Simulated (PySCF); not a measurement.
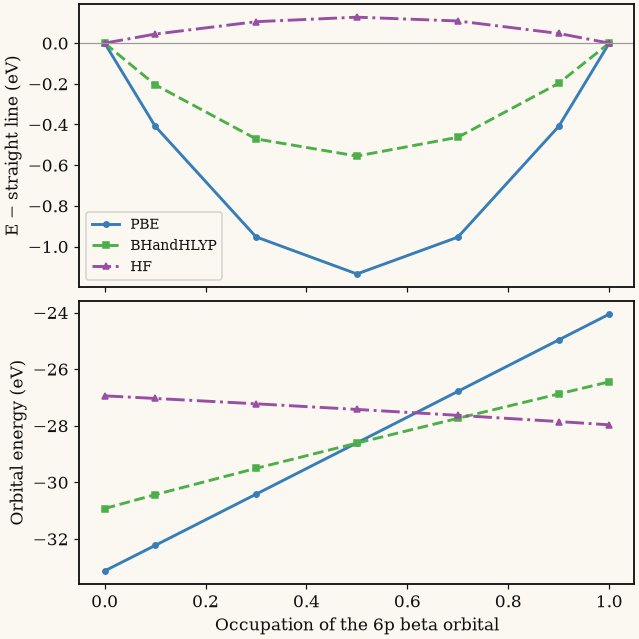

One 6p beta orbital of Rn²⁺ ([Xe] 4f¹⁴ 5d¹⁰ 6s² 6p⁴) is emptied in steps. The plot gives the energy less the straight line between the integer ends; the lower panel gives the orbital energy. PySCF, aug-cc-pVDZ-PP with a 60-electron core potential, unrestricted single determinants, no spin-orbit coupling.

### Describe the curvature of each method.

PBE: convex (delocalisation error), largest departure −1.1 eV, removal energy 28.60 eV, orbital energy from −24.1 eV when full to −33.1 eV when empty; BHandHLYP: convex (delocalisation error), largest departure −0.56 eV, removal energy 28.64 eV, orbital energy from −26.4 eV when full to −30.9 eV when empty; HF: concave (localisation error), largest departure 0.13 eV, removal energy 27.43 eV, orbital energy from −28.0 eV when full to −26.9 eV when empty. The NIST semi-empirical removal energy is 29.40 eV. The exact energy is a straight line between whole electron numbers.

Timing: 3 timed runs behind this took 0.12 to 3 s of wall time each, on one thread of Arm Neoverse V2. The hosts were shared, so the times are rough.
